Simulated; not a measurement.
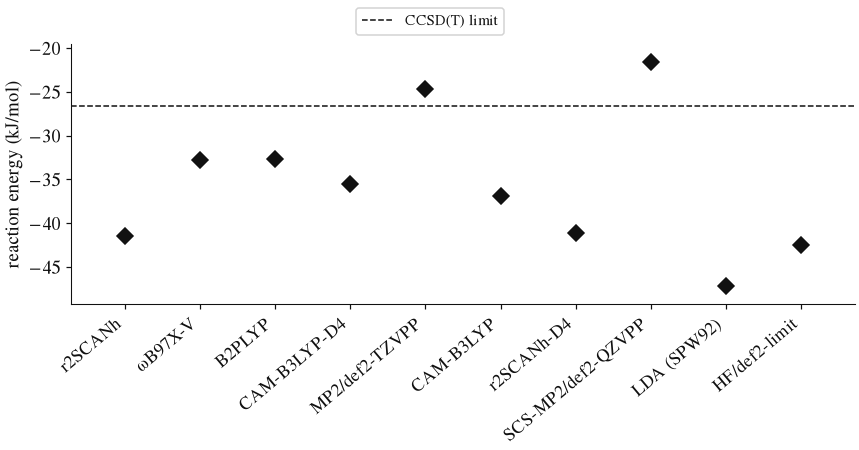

Electronic reaction energy of InH₃O₃ ([OH][In]([OH])[OH]) + CH₄STe (SC[TeH]) → InH₃SO₂ ([OH][In]([OH])[SH]) + CH₄OTe (OC[TeH]) (SMILES in brackets) at several levels (functionals in def2-TZVPP unless a basis is named), isolated molecules at PBE0-D4 triple-zeta geometries, minima by their frequencies, no zero-point or thermal terms. The line is frozen-core CCSD(T) at the basis limit (MP2 extrapolated from triple and quadruple zeta, plus CCSD(T) less MP2 in a smaller set). B2PLYP holds a correlation term that converges slowly with the basis, so part of the distance to the limit is basis error. No dispersion term is added to r2SCANh, B2PLYP and CAM-B3LYP. The distance of MP2/def2-TZVPP and SCS-MP2/def2-QZVPP to the limit includes basis error. Core potentials past Kr. The limit lies 4.7 kJ/mol from CCSD(T)/def2-TZVPP, so the line itself is uncertain by a part of that.

Which level comes closest to the line (CCSD(T) limit), and which misses most?

Answer. Closest MP2/def2-TZVPP (−24.6 kJ/mol), against −26.6 kJ/mol; farthest LDA (SPW92) (−47.2 kJ/mol).

What range do the values span, the line included?

Answer. From −47.2 kJ/mol (LDA (SPW92)) to −21.6 kJ/mol (SCS-MP2/def2-QZVPP).

Caveats: outer-core shells are correlated without core-valence functions, which makes the correlated values less sure; spin-orbit coupling is left out, and with In and Te it can shift these values.
